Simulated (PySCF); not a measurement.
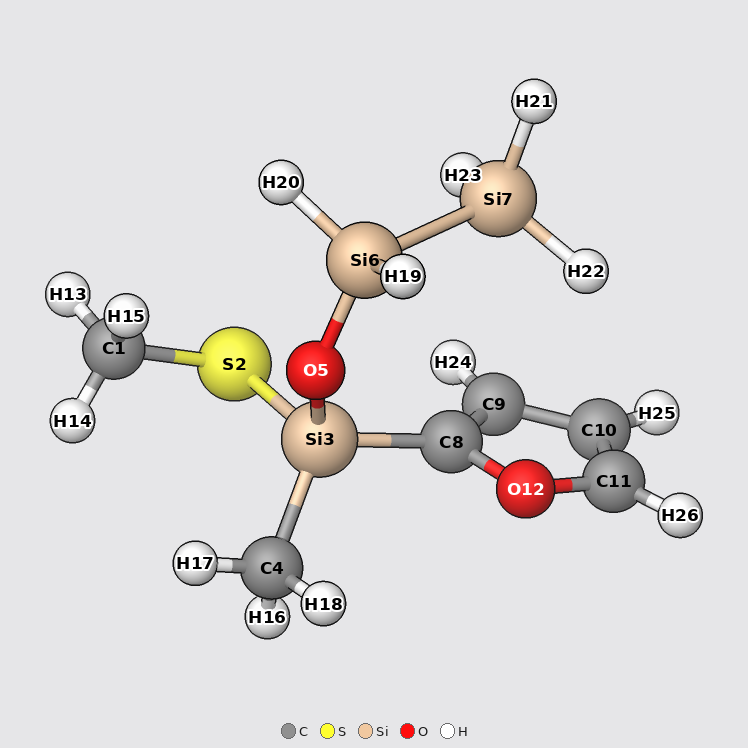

The geometry was computed by an optimisation with PBE0-D3(BJ)/def2-SVP. No frequency run is at hand to confirm it as a minimum. Method: B3LYP/pcJ-1 indirect spin-spin coupling, non-relativistic, gas phase (PySCF 2.14.0). Isotopes: 13C, 1H, 17O, 33S, 29Si.

Give the spin–spin coupling constants of these pairs, with the number of bonds between them: Si3/C8, Si6/H19, Si6/H20, Si3/H17, Si3/H18, Si3/O12.

```tsv
pair	bonds apart	J (Hz)
Si3, C8	1	−99.2
Si6, H19	1	−232.9
Si6, H20	1	−226.0
Si3, H17	2	9.5
Si3, H18	2	7.3
Si3, O12	2	15.1
```

The B3LYP/pcJ-1 indirect spin-spin coupling run behind this (26 atoms in its input) took 4 min of wall time on 2 threads of Intel Xeon 6975P-C, with a peak memory of 4.3 GiB. The host was shared with other jobs, which can slow a run.
